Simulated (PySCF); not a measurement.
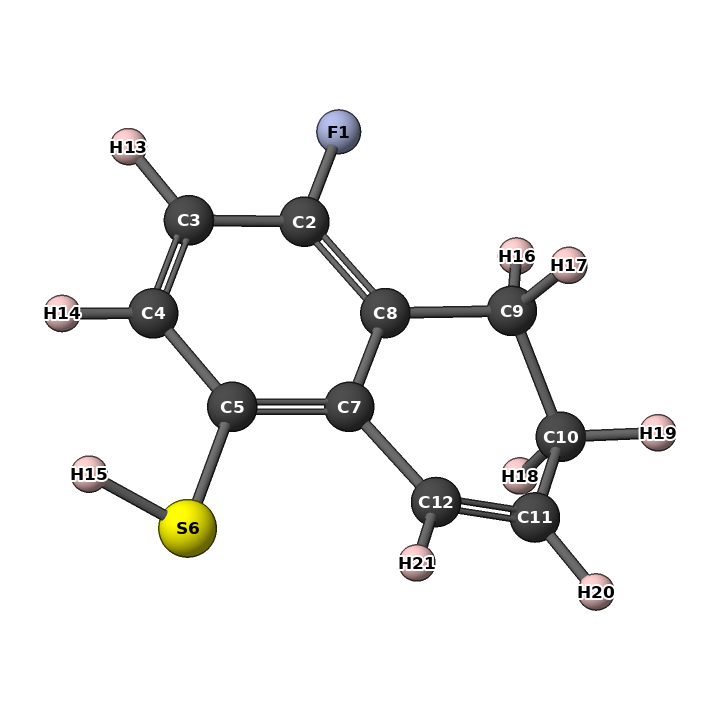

The questions are on isotropic NMR shieldings of the C atoms. The geometry was computed by an optimisation with PBE0-D3(BJ)/def2-SVP. No frequency run is at hand to confirm it as a minimum. Method: GIAO PBE0/pcSseg-1 NMR shielding, non-relativistic, IEF-PCM acetone (PySCF 2.14.0).

Give the isotropic NMR shieldings of the C atoms atom by atom.

```json
{"atom": "C2", "σ (ppm)": "20.4"}
{"atom": "C3", "σ (ppm)": "64.4"}
{"atom": "C4", "σ (ppm)": "51.7"}
{"atom": "C5", "σ (ppm)": "53.0"}
{"atom": "C7", "σ (ppm)": "48.5"}
{"atom": "C8", "σ (ppm)": "56.5"}
{"atom": "C9", "σ (ppm)": "163.7"}
{"atom": "C10", "σ (ppm)": "160.4"}
{"atom": "C11", "σ (ppm)": "42.8"}
{"atom": "C12", "σ (ppm)": "53.6"}
```

Cost: the PBE0/pcSseg-1 NMR shielding run behind this (21 atoms in its input) needed 3.1 min of wall time on one thread (processor not recorded).
